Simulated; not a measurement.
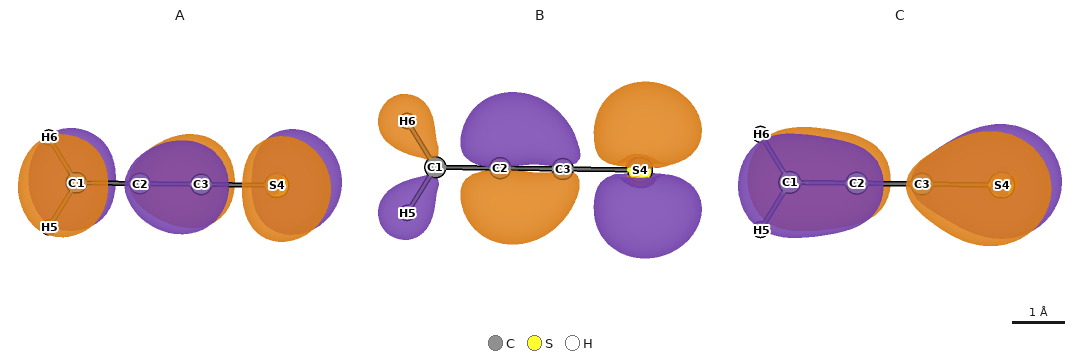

Figure 1: C3H2S (SMILES C=C=C=S). Three frontier orbitals at ±0.1 Å⁻³ᐟ² (orange and purple are the two phases), in no order.

Geometry: PBE0-D4/def2-TZVP.

Method: RKS PBE0-D4/def2-TZVPP.

The calculation's input:

```
crystal:
  periodic: [false, false, false]
  atoms:
    - {symbol: C, position_ang: [0.309120, 1.065940, 0.258193]}
    - {symbol: C, position_ang: [-0.036050, -0.164222, -0.045987]}
    - {symbol: C, position_ang: [-0.369271, -1.351574, -0.338932]}
    - {symbol: S, position_ang: [-0.780529, -2.816690, -0.700696]}
    - {symbol: H, position_ang: [0.128374, 1.482238, 1.247386]}
    - {symbol: H, position_ang: [0.790356, 1.720308, -0.466165]}
basis:
  gaussian: {orbitals: def2-TZVPP}
hamiltonian: {xc: pbe0, dispersion: d4}
output: {orbitals: {seedname: orbitals}}
```

Run with:

```sh
dft run in.yaml --threads 2 --pin off --events-out ev --progress --plain --max-ram 4352MiB
```

**Which picture is the HOMO−1, the HOMO and the LUMO?**

C is the HOMO−1 (−8.12 eV). By Hirshfeld shares it lies mainly on S4 (about 40 %), C1 (about 30 %), C2 (about 20 %) and C3 (about 10 %); it changes sign across the molecular plane (π type); π-bonding across C1–C2; π-antibonding (a node) across C2–C3. B is the HOMO (−6.34 eV). By Hirshfeld shares it lies mainly on S4 (about 50 %), C2 (about 25 %) and C3 (about 15 %); it is symmetric in the molecular plane (an in-plane orbital: σ, lone-pair or in-plane π type). A is the LUMO (−3.28 eV). Its weight (Hirshfeld) is mainly on S4 (about 35 %), C1 (about 25 %), C3 (about 25 %) and C2 (about 10 %); it changes sign across the molecular plane (π type); π-bonding across C2–C3; π-antibonding (a node) across C1–C2 and C3–S4.

**What is the HOMO–LUMO gap?**

3.06 eV between the orbital energies.

The PBE0-D4/def2-TZVPP single point behind this (6 atoms in its input) took 1.9 s on 2 threads of Arm Neoverse V1. The host was shared, so the time is rough. The program was a development build.
